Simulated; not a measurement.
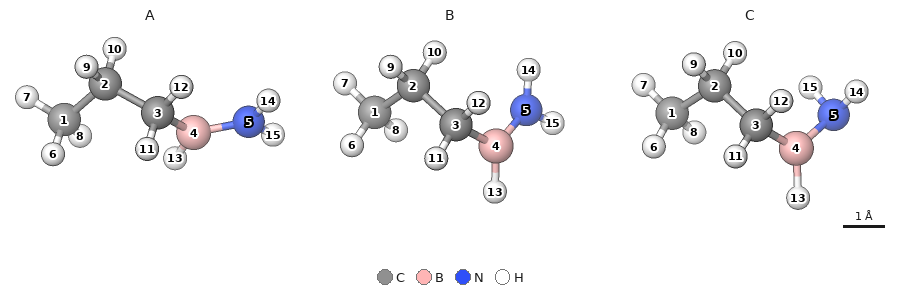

3 geometries from one relaxation of C₃H₁₀BN (coarse preliminary run), in shuffled order. Style: ball-and-stick. Shown from a free direction.

The start comes from a force field.

Method: RKS PBE-D4/def2-SVP. (force threshold 0.03 eV/Å; at most 200 steps)

**Put them in the order of the run, from the start to the converged end.**

C, B, A. They are steps 0, 9, 34, at +1.593 eV, +0.086 eV relative to the last. After 32 accepted moves (34 points after the start) the energy has fallen by 1.593 eV. Largest force component: 2.3 eV/Å at the start, 0.021 eV/Å at the end. The line search rejected the trial steps at points 17, 27 of the run, counted from 0. The forces were under the threshold at step 22 (counted from 0), but the run went on from there. H15 moves most after the best rigid fit: 1.97 Å. By element the largest moves are H 1.97 Å, N 0.59 Å, B 0.56 Å, C 0.36 Å. Near-neighbour distances that change, for instance: B4–N5 1.518 → 1.402 Å, C3–B4 1.527 → 1.585 Å, C3–H12 1.164 → 1.114 Å, N5–H15 1.066 → 1.020 Å. Bond angles that change, for instance: B4–N5–H14 107.2° → 123.2°, B4–N5–H15 108.8° → 123.3°, H14–N5–H15 105.9° → 113.4°. Among other motions, groups turn about C3–B4 by about 65°.

Cost: the run behind this (15 atoms in its input) took 37 s of wall time on 4 threads of Arm Neoverse V2. Command: `dft run in.yaml --threads 4 --pin off --events-out ev --progress --plain --max-ram 10444MiB`. The host was shared, so the time is rough. The program was a development build.
